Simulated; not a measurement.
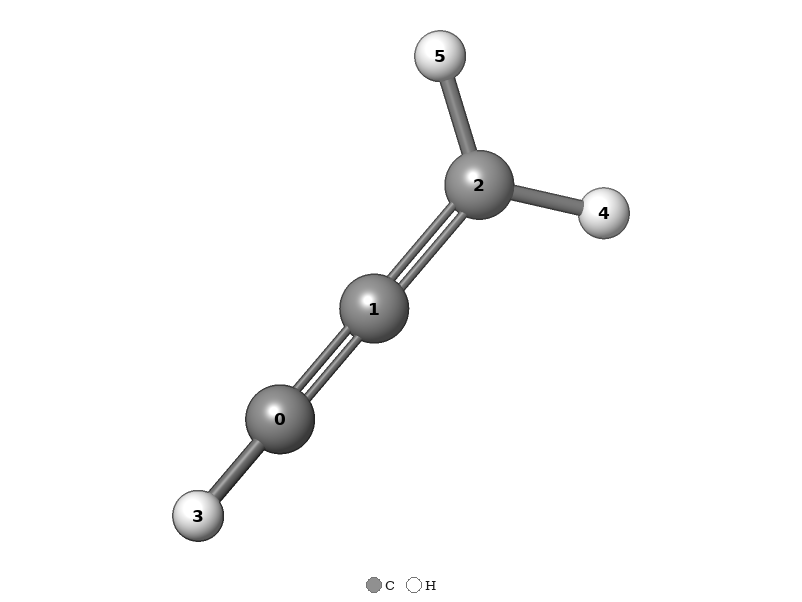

Starting geometry of the run. Atoms are numbered from 0, in the order of the input.

Input:

```yaml
crystal:
  periodic: [false, false, false]
  atoms:
    - {symbol: C, position_ang: [-1.297368, -0.372151, -0.660545]}
    - {symbol: C, position_ang: [-0.243368, -0.069746, -0.123931]}
    - {symbol: C, position_ang: [0.933661, 0.267858, 0.475357]}
    - {symbol: H, position_ang: [-2.215947, -0.635850, -1.128174]}
    - {symbol: H, position_ang: [1.864947, 0.234429, -0.075884]}
    - {symbol: H, position_ang: [0.958076, 0.575450, 1.513176]}
basis:
  gaussian: {orbitals: "6-31G*"}
magnetization: {spin_polarized: true, initial_magnetization: 1}
hamiltonian: {xc: {name: BLYP}}
md: {timestep: 1 fs, n_steps: 50, ensemble: nve, temperature: 1500, initial_velocities: maxwell_boltzmann, seed: 452}
```

It was started with:

```sh
dft run in.yaml --threads 4 --pin off --events-out ev --progress --plain --max-ram 10444MiB
```

Output (its end):

```
mean field -3154.56185958 eV, -115.9280101008 hartree, gradient 2.8e-5 eV, S^2 0.769520; 1 other end points of the search recorded, 0 dependent functions left out
the calculation of the forces begins
reference -3154.56208684 eV, -115.9280184523 hartree; 11, 10 occupied and 40, 41 virtual orbitals, 621 factors
md step    50: t =    50.00 fs  T =   500.6 K  F+E_penalty+E_count = -3154.56185958 eV  E_kin = 0.258841 eV  conserved = -3154.30301846 eV  (30 SCF iters)
Total energy: -3154.56208684 eV, -115.9280184523 hartree
Atom 0 at    -1.349805    -0.470527    -0.599055 Å, force     1.369683     1.358807    -0.363656 eV/Å
Atom 1 at    -0.246147     0.027107    -0.203773 Å, force     0.982682    -0.988016     1.417862 eV/Å
Atom 2 at     0.979325     0.244380     0.516550 Å, force    -1.705725     0.019631    -1.499292 eV/Å
Atom 3 at    -2.047382    -0.285482    -1.404788 Å, force    -0.437731    -0.355030     0.161544 eV/Å
Atom 4 at     1.937297     0.032703    -0.104586 Å, force    -1.212968     0.589787     1.639750 eV/Å
Atom 5 at     0.830974     0.724708     1.546330 Å, force     1.004059    -0.625179    -1.356208 eV/Å
Dipole moment:     0.132788     0.121812    -0.027635 e Å
```

The calculation finished and met its thresholds.

Time and hardware: the run behind this (6 atoms in its input) took 16 s of wall time on 4 threads of Arm Neoverse V2. The host was shared, and the program was a development build.
